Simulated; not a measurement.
# Bi: Raman lines

A single layer of Bi with a hexagonal cell, 1.7 Å from its lowest to its highest nuclei, a = 4.206 Å in the plane. The modes were computed with LDA by linear response. Each line is drawn with a width of 4 cm⁻¹, chosen for the plot; the lines are those of transverse modes.

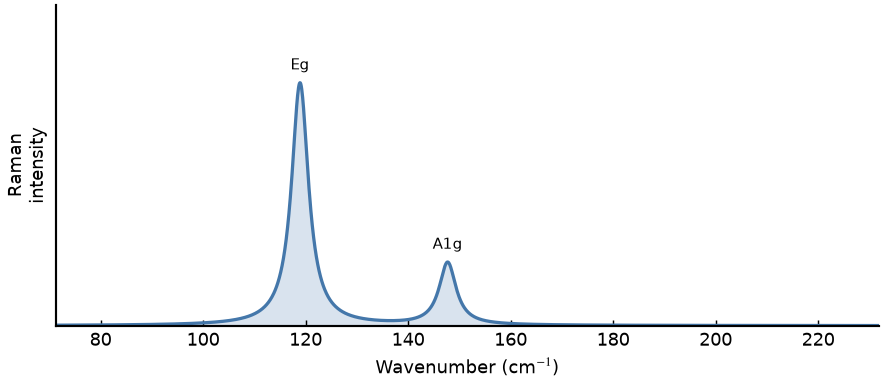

## Exercises

1. At which wavenumber is the strongest Raman line?
2. How many lines does the Raman spectrum show, counting those above 3 % of the strongest?

## Answers

1. 118.9 cm⁻¹.
2. Two, although there are 3 optical modes at the zone centre.

```
frequency (cm⁻¹)  modes  symmetry  Raman (strongest = 100)
           118.9      2        Eg                      100
           147.7      1       A1g                       26
```

Away from the zone centre this structure has imaginary frequencies with LDA, so it isn't stable at this level.

The run (DFPT phonons and Raman tensors, LDA, Bi, 2 atoms, k-mesh 9×9×1, cutoff 420 eV) took 4.2 min on 8 threads of Arm Neoverse V2, shared host.
